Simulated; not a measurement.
C$_{2}$H$_{3}$NO: several calculations on one system

**1. Relaxation**

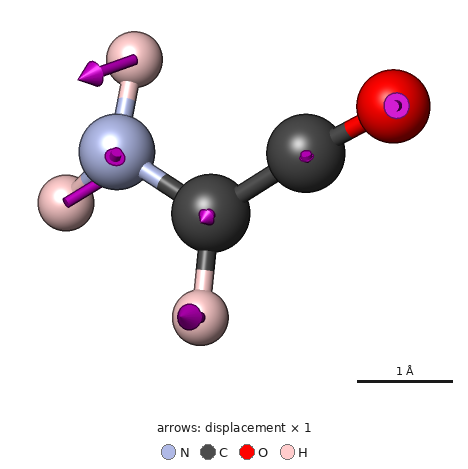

A relaxation of C2H3NO. The starting structure is drawn; purple arrows show the displacements, at their true length. The two geometries are superimposed by the best rigid fit.

The picture is a ball-and-stick view, seen at a tilt.

The run was meant to prepare an end point of a later path (inversion) calculation, from a guessed geometry; whether the relaxed structure still is that end point isn't judged here.

Theory: RKS PBE-D4/def2-SVP.

The input:
```yaml
crystal:
  periodic: [false, false, false]
  atoms:
    - { symbol: "N", position_ang: [-0.5055, 0.7728, -0.4281] }
    - { symbol: C, position_ang: [0.3579, 0.092, 0.2864] }
    - { symbol: C, position_ang: [0.572, -1.1639, 0.0595] }
    - { symbol: O, position_ang: [0.883, -2.2971, -0.1191] }
    - { symbol: H, position_ang: [-1.2608, 0.2411, -0.9203] }
    - { symbol: H, position_ang: [-0.9504, 1.6265, 0.059] }
    - { symbol: H, position_ang: [0.9649, 0.6606, 1.0169] }
basis:
  gaussian: { orbitals: def2-SVP }
hamiltonian:
  xc: pbe
  dispersion: d4
relax:
  f_tol: 0.015
  max_steps: 40
```

Run as
```bash
dft run input.yaml --threads 1 --pin off --max-ram 2048MiB --backend cpu --events-out ev --progress --plain --runs-dir out
```

### Which element moves most?

Hydrogen: up to 1.10 Å, against 0.42 Å for oxygen.

### Describe the change and its energy.

The energy falls by 0.676 eV in 11 accepted moves (12 points after the start). Largest force component: 5.2 eV/Å at the start, 0.0042 eV/Å at the end. The line search rejected the trial step at point 7 of the run, counted from 0. The largest move after the best rigid fit is that of H6, 1.10 Å. Largest moves by element: H 1.10 Å, O 0.42 Å, N 0.26 Å, C 0.20 Å. Near-neighbour distances that change, for instance: N1–C2 1.311 → 1.436 Å, N1–H6 1.079 → 1.027 Å, C2–C3 1.294 → 1.336 Å, N1–H5 1.047 → 1.026 Å. Among the angles between lasting bonds that change: C2–N1–H5 117.9° → 113.2°, N1–C2–H7 117.0° → 121.0°, C2–N1–H6 115.9° → 113.2°. Among other motions, groups turn about N1–C2 by about 85°. The run took roughly 12 core-seconds on a shared host.

**2. Relaxation**

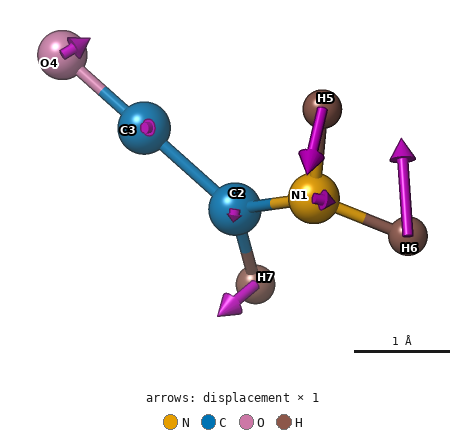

This is a relaxation of C$_{2}$H$_{3}$NO. The starting structure is drawn; purple arrows show the displacements, at their true length. The two geometries are superimposed by the best rigid fit.

Style: ball-and-stick. Shown from a free direction.

The run was meant to prepare an end point of a later path (inversion) calculation, from a guessed geometry; whether the relaxed structure still is that end point isn't judged here.

All numbers below come from RKS PBE-D4/def2-SVP. (no spin polarisation; force threshold 0.015 eV/Å; at most 40 steps)

### Which element moves most?

Hydrogen: up to 1.08 Å, against 0.36 Å for oxygen.

### What happened in the run?

After 14 accepted moves (19 points after the start) the energy has fallen by 16.5 kcal/mol. Largest force component: 5.3 eV/Å at the start, 0.0053 eV/Å at the end. The line search rejected the trial steps at points 7, 10, 13, 15, 18 of the run, counted from 0. The atom that moves furthest after the best rigid fit is H6 (1.08 Å). Largest moves by element: H 1.08 Å, O 0.36 Å, N 0.26 Å, C 0.19 Å. Near-neighbour distances that change, for instance: N1–C2 1.311 → 1.436 Å, N1–H6 1.079 → 1.026 Å, C2–C3 1.294 → 1.336 Å, N1–H5 1.047 → 1.026 Å. Bond angles that change, for instance: C2–N1–H5 117.9° → 113.2°, N1–C2–H7 117.0° → 121.0°, C2–N1–H6 115.9° → 113.2°. Among other motions, groups turn about N1–C2 by about 90°. The run took about 17 core-seconds on a shared host.

**3. Path**

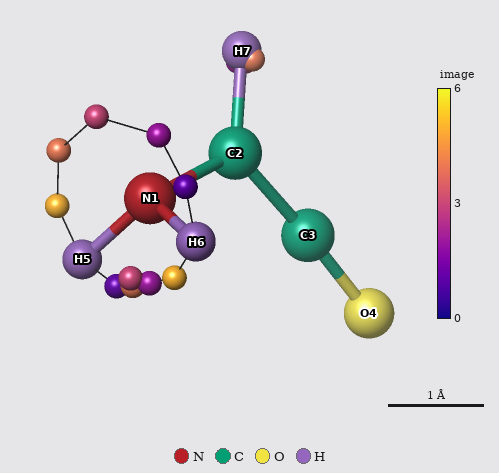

A nudged-elastic-band calculation for C2H3NO. Images are numbered from 0 (start) to 6 (end). The start is drawn whole; smaller spheres mark the moving atoms (H) in the later images, joined by lines and coloured by the number of the image. The picture is a ball-and-stick view, seen from a free direction.

Level of theory: RKS PBE-D4/def2-SVP. Settings: 5 movable images; climbing image; force threshold 0.03 eV/Å; iteration limit 60; starting path by image-dependent pair potential.

Question: Describe the path and its energy.

Answer: The motion is an umbrella inversion at N1. No bond forms or breaks between the ends. Bond angles that change up to the highest image, for instance: H5–N1–H6 108.4° → 118.7°, N1–C2–C3 119.8° → 129.0°. The barrier is about 0.297 eV in both directions, with image 3 at the top; the ends have the same energy. The band converged in 8 iterations. The largest component of the band force went from 1.4 to 0.021 eV/Å. The climbing image converged on the top of the path. Its vibrational analysis gives 2 imaginary modes over 30i cm⁻¹, so it isn't confirmed as a transition state.

The run took roughly 30 core-seconds on a shared host.
